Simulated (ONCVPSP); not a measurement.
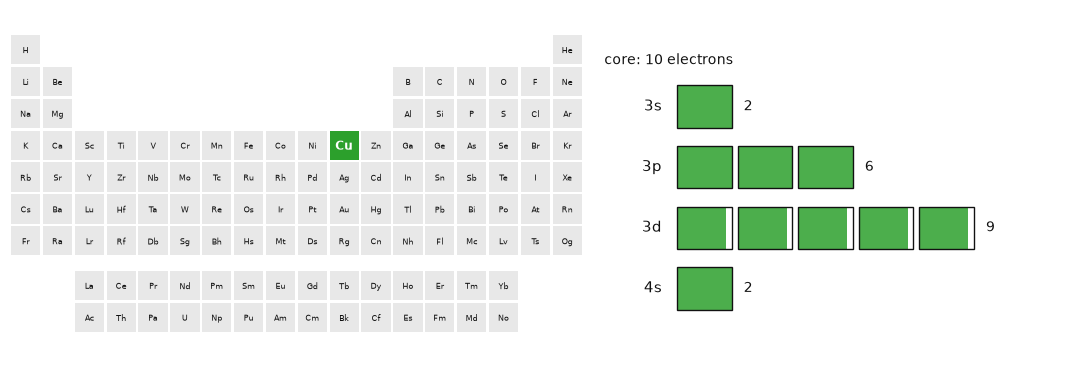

Left, the place of copper in the periodic table; right, the valence shells of the reference configuration: a box for each of the 2l + 1 orbitals, shaded by the share of the shell that is filled, with the electron count at the right.

## Pseudopotential generation for Cu

System: copper (Cu, Z = 29), core [Ne], reference valence 3s2 3p6 3d9 4s2, valence charge 19.
Method: ONCV potential, PBE, scalar-relativistic, made with ONCVPSP 4.0.1.

Key numbers:

- outcome: generated, with a ghost state
- cutoffs needed: 89 Ha and 100 Ha (the cutoffs at which the residual kinetic energy of the hardest occupied pseudo-wave falls to 1 and 0.1 mHa per electron)
- ghost test: GHOST(-) flagged for s at -830.5 eV; no localised positive-energy state flagged
- largest excitation error: +20 meV (all-electron minus pseudo) for 3s2 3p5 3d10 4s1, out of 4 test configurations
- rms error of d²Exc/dni dnj: 1.71 mHa without and 2.36 mHa with the model core
- range over which the phases arctan(r R′/R) at the test radius agree within 0.05 rad (a looser test near the poles than one of phase shifts): s: over the whole range computed; p: over the whole range computed; d: up to about 3.5 Ha; f: not judged, local potential alone
- hardware: 1 CPU thread, shared host
- wall time: 4.2 s

Remarks:

The potential has a bound ghost state, so it can't be used as it stands.

The input:
```
# ATOM AND REFERENCE CONFIGURATION
# atsym  z   nc   nv     iexc    psfile
  Cu 29.00    3    4        4      upf
#
#   n    l    f
    1    0    2.00
    2    0    2.00
    2    1    6.00
    3    0    2.00
    3    1    6.00
    3    2    9.00
    4    0    2.00
#
# PSEUDOPOTENTIAL AND OPTIMIZATION
# lmax
    2
#
#   l,   rc,      ep,       ncon, nbas, qcut
    0    1.20    0.00    3    7   13.00
    1    0.95    0.00    4    9   13.60
    2    0.95    0.00    3    6   14.50
#
# LOCAL POTENTIAL
# lloc, lpopt,  rc(5),   dvloc0
    2    5    0.95    0.00
#
# VANDERBILT-KLEINMAN-BYLANDER PROJECTORs
# l, nproj, debl
    0    2    3.60
    1    1    0.40
    2    0    0.70
#
# MODEL CORE CHARGE
# icmod, fcfact, rcfact
    3    5.50    1.60
#
# LOG DERIVATIVE ANALYSIS
# epsh1, epsh2, depsh
   -6.00    5.00    0.04
#
# OUTPUT GRID
# rlmax, drl
    6.00    0.01
#
# TEST CONFIGURATIONS
# ncnf
    4
# nvcnf
#   n    l    f
    4
    3    0    2.00
    3    1    6.00
    3    2   10.00
    4    0    1.00
#
    4
    3    0    2.00
    3    1    6.00
    3    2   10.00
    4    0    0.00
#
    4
    3    0    2.00
    3    1    6.00
    3    2    9.00
    4    0    0.00
#
    4
    3    0    2.00
    3    1    5.00
    3    2   10.00
    4    0    1.00
#
```

Launched with:
```bash
oncvpsp.x < Cu.dat > Cu.out
```

Output (extracts):
```
ONCVPSP  (Optimized Norm-Conservinng Vanderbilt PSeudopotential)
scalar-relativistic version 4.0.1

#   n    l    f        energy (Ha)
    1    0    2.00    -3.2546576E+02
    2    0    2.00    -3.9257813E+01
    2    1    6.00    -3.3908754E+01
    3    0    2.00    -4.4098237E+00
    3    1    6.00    -2.8409875E+00
    3    2    9.00    -3.4980146E-01
    4    0    2.00    -2.1359831E-01

Reference configufation results
  iterations    32
  all-electron total energy (Ha)   -1.65477676D+03

Begin loop to  construct optimized pseudo wave functions
and semi-local pseudopoentials for all angular momenta

Calculating optimized projector #   1

 for l=   0

    Fraction of norm inside rc  0.949125
    Optimizing pswf for qcut=  12.98 a_B^-1,  ecut=  84.30 Ha
    Residual kinetic energy error=  2.10D-08 Ha

    Energy error per electron        Cutoff
         Ha          eV             Ha
         0.01000     0.27211       38.45
         0.00100     0.02721       51.02
         0.00010     0.00272       60.63
         0.00001     0.00027       68.75

Calculating optimized projector #   2

 for l=   0

    Fraction of norm inside rc  0.037855
    Optimizing pswf for qcut=  12.98 a_B^-1,  ecut=  84.30 Ha
    Residual kinetic energy error=  5.04D-09 Ha

    Energy error per electron        Cutoff
         Ha          eV             Ha
         0.01000     0.27211       21.78
         0.00100     0.02721       40.55
         0.00010     0.00272       53.15
         0.00001     0.00027       62.87

Calculating optimized projector #   1

 for l=   1

    Fraction of norm inside rc  0.781619
    Optimizing pswf for qcut=  13.62 a_B^-1,  ecut=  92.75 Ha
    Residual kinetic energy error=  8.55D-07 Ha

    Energy error per electron        Cutoff
         Ha          eV             Ha
         0.01000     0.27211       35.15
         0.00100     0.02721       43.78
         0.00010     0.00272       51.08
         0.00001     0.00027       76.64

Calculating optimized projector #   1

 for l=   2

    Fraction of norm inside rc  0.604440
    Optimizing pswf for qcut=  14.50 a_B^-1,  ecut= 105.14 Ha
    Residual kinetic energy error=  3.75D-05 Ha

    Energy error per electron        Cutoff
         Ha          eV             Ha
         0.01000     0.27211       76.02
         0.00100     0.02721       88.99
         0.00010     0.00272       99.63
         0.00001     0.00027      178.86

Construct Vanderbilt / Kleinmman-Bylander projectors

B matrix Hermiticity error, ll=   0
   1   2    4.8071E-04

  Orthonormal projector coefficients -3.7697E+01  1.8551E+01

Model core correction analysis
  based on d2Exc/dn_idn_j

d2excae - all-electron derivatives

   -4.393902D-02   -4.078086D-02   -2.973175D-02   -1.834554D-03
   -4.078104D-02   -3.920165D-02   -2.934847D-02   -2.177520D-03
   -2.973212D-02   -2.934869D-02   -2.704015D-02   -6.327385D-03
   -1.834418D-03   -2.177245D-03   -6.326070D-03   -3.245842D-02

d2excps - pseudofunction derivatives with no core correction

   -4.656950D-02   -4.175413D-02   -3.257292D-02   -2.102802D-03
   -4.175460D-02   -3.988117D-02   -3.234153D-02   -2.259177D-03
   -3.257346D-02   -3.234169D-02   -2.879015D-02   -6.430954D-03
   -2.102456D-03   -2.258901D-03   -6.429641D-03   -3.247558D-02

rms 2nd derivative error    1.706229E-03

rmatch, rhocmatch    0.3500   79.2945

Teter function model core charge with specified parameters

d2excps - pseudofunction derivatives with core correction

   -3.752287D-02   -3.647858D-02   -2.942451D-02   -1.533453D-03
   -3.647859D-02   -3.599660D-02   -2.968914D-02   -1.928321D-03
   -2.942466D-02   -2.968928D-02   -2.677845D-02   -6.235871D-03
   -1.533295D-03   -1.928035D-03   -6.234555D-03   -3.244048D-02

rms 2nd derivative error    2.362097E-03

Pseudoatom total energy -196.724881

Diagnostic tests using Vanderbilt-Kleinman-Bylander pseudopotentials
  1 or more projectors used as specified by nproj input data

   l    rcore       rmatch      e in        delta e   norm test  slope test

   0   1.2000741   1.2365110  -4.4098237   0.0000101   1.0001510   1.0001338
   0   1.2000741   1.2365110  -0.2135983   0.0000073   1.0000585   1.0000441

   1   0.9503571   0.9792120  -2.8409875   0.0000137   0.9999799   1.0000342

   2   0.9503571   0.9792120  -0.3498015  -0.0000349   0.9999890   0.9999513

 Testing for bound ghosts
   n   l    E NL Schr. Eq   E Basis Diag.   E Cutoff

       0                      -30.521097    132.01  WARNING - GHOST(-)
   1   0       -4.409814       -4.409671    132.01
   2   0       -0.213591       -0.035481    132.01

   2   1       -2.840974       -2.840521    335.34

 Testing for highly-localized positive-energy ghosts
       l    <radius>/rc     E Basis Diag.   E Cutoff

Test configuration 0

   n   l     f        eae           eps        diff
   1   0  2.0000 -325.46576020
   2   0  2.0000  -39.25781283
   2   1  6.0000  -33.90875409
   3   0  2.0000   -4.40982368   -4.40981358    1.01D-05
   3   1  6.0000   -2.84098750   -2.84097380    1.37D-05
   3   2  9.0000   -0.34980146   -0.34983638   -3.49D-05
   4   0  2.0000   -0.21359831   -0.21359097    7.35D-06

    Total energies and differences
      AE_ref= -1.65477676D+03  AE_tst= -1.65477676D+03  dif=  0.00D+00
      PS_ref= -1.96724881D+02  PS_tst= -1.96724881D+02  dif=  5.12D-13
      PSP excitation error= -5.12D-13

Test configuration 1

   n   l     f        eae           eps        diff
   1   0  2.0000 -325.27451999
   2   0  2.0000  -39.04522397
   2   1  6.0000  -33.69828223
   3   0  2.0000   -4.21529237   -4.21366268    1.63D-03
   3   1  6.0000   -2.65123870   -2.64973463    1.50D-03
   3   2 10.0000   -0.18516466   -0.18472751    4.37D-04
   4   0  1.0000   -0.16941097   -0.16943315   -2.22D-05

    Total energies and differences
      AE_ref= -1.65477676D+03  AE_tst= -1.65484922D+03  dif= -7.25D-02
      PS_ref= -1.96724881D+02  PS_tst= -1.96797045D+02  dif= -7.22D-02
      PSP excitation error= -3.03D-04

Test configuration 2

   n   l     f        eae           eps        diff
   1   0  2.0000 -325.59186900
   2   0  2.0000  -39.35290449
   2   1  6.0000  -34.00678728
   3   0  2.0000   -4.53200588   -4.52968070    2.33D-03
   3   1  6.0000   -2.96913099   -2.96698989    2.14D-03
   3   2 10.0000   -0.50194273   -0.50130642    6.36D-04

    Total energies and differences
      AE_ref= -1.65477676D+03  AE_tst= -1.65454971D+03  dif=  2.27D-01
      PS_ref= -1.96724881D+02  PS_tst= -1.96497580D+02  dif=  2.27D-01
      PSP excitation error= -2.54D-04

Test configuration 3

   n   l     f        eae           eps        diff
   1   0  2.0000 -326.21755518
   2   0  2.0000  -39.99094519
   2   1  6.0000  -34.64342349
   3   0  2.0000   -5.15541721   -5.15496452    4.53D-04
   3   1  6.0000   -3.58743895   -3.58693137    5.08D-04
   3   2  9.0000   -1.08881248   -1.08902864   -2.16D-04

    Total energies and differences
      AE_ref= -1.65477676D+03  AE_tst= -1.65376575D+03  dif=  1.01D+00
      PS_ref= -1.96724881D+02  PS_tst= -1.95713880D+02  dif=  1.01D+00
      PSP excitation error=  1.02D-06

Test configuration 4

   n   l     f        eae           eps        diff
   1   0  2.0000 -326.01809516
   2   0  2.0000  -39.66522492
   2   1  6.0000  -34.33140229
   3   0  2.0000   -4.79498349   -4.79484801    1.35D-04
   3   1  5.0000   -3.22613340   -3.22396622    2.17D-03
   3   2 10.0000   -0.72294243   -0.72417260   -1.23D-03
   4   0  1.0000   -0.50316827   -0.50276906    3.99D-04

    Total energies and differences
      AE_ref= -1.65477676D+03  AE_tst= -1.65192630D+03  dif=  2.85D+00
      PS_ref= -1.96724881D+02  PS_tst= -1.93875156D+02  dif=  2.85D+00
      PSP excitation error=  7.31D-04
```

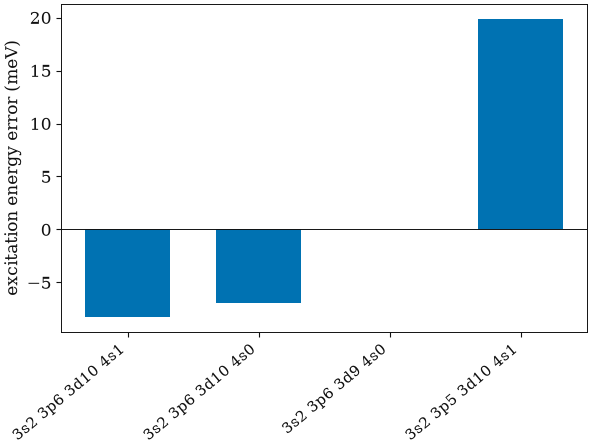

Errors, all-electron minus pseudo, of the energies of valence configurations relative to the unpolarised reference 3s2 3p6 3d9 4s2.

- Worst configuration: 3s2 3p5 3d10 4s1 (charge +1): the error is +20 meV on an all-electron energy of +77.56 eV relative to the reference, or 0.026 %.
- Errors in meV: 3s2 3p6 3d10 4s1: -8.2; 3s2 3p6 3d10 4s0: -6.9; 3s2 3p6 3d9 4s0: 0.0; 3s2 3p5 3d10 4s1: +20. The potential isn't sound: its ghost test gives GHOST(-) flagged for s at -830.5 eV; no localised positive-energy state flagged.

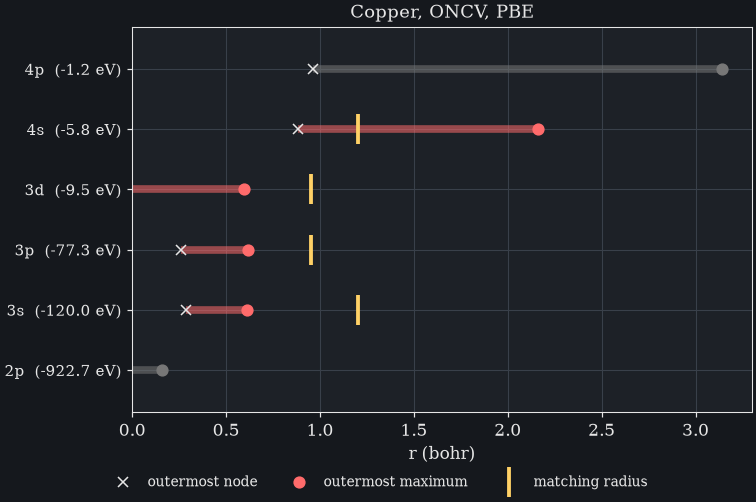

Outer shells of the all-electron reference atom: each bar runs from the outermost node (or the nucleus) to the outermost maximum of u(r); the tick is the radius chosen for the pseudo-wave. Shells without a tick have no pseudo-wave of their own. Levels, nodes and maxima are from ld1.x, scalar-relativistic.

- Radii against the shells: 3s: 1.20 bohr, outside the maximum; 3p: 0.95 bohr, outside the maximum; 3d: 0.95 bohr, outside the maximum; 4s: 1.20 bohr, between node and maximum.

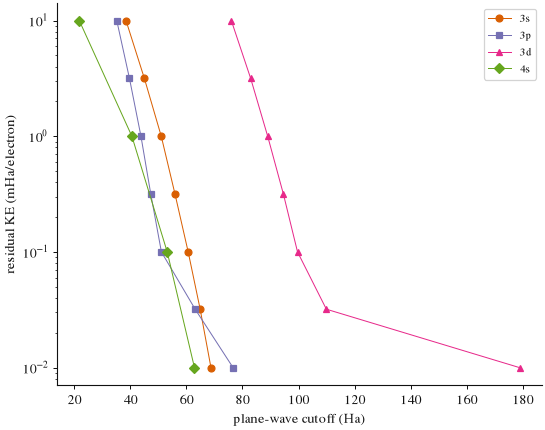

Residual kinetic energy of the pseudo-waves (the first of each channel, and further valence shells) beyond the plane-wave cutoff, as the generator prints it.

- Hardest wave at 1 mHa per electron: 3d, with rc = 0.95 bohr and qcut = 14.5 1/bohr. The optimisation minimises, but can't always remove, the kinetic energy above qcut²/2 = 105.1 Ha, and a larger rc would as a rule soften the wave at some cost in transferability.
- Cutoffs for the occupied states: 89 Ha for 1 mHa and 100 Ha for 0.1 mHa per electron. The first is set by 3d.
- Cutoffs for 1 mHa per electron: 3d: 89 Ha; 3s: 51 Ha; 3p: 44 Ha; 4s: 41 Ha.
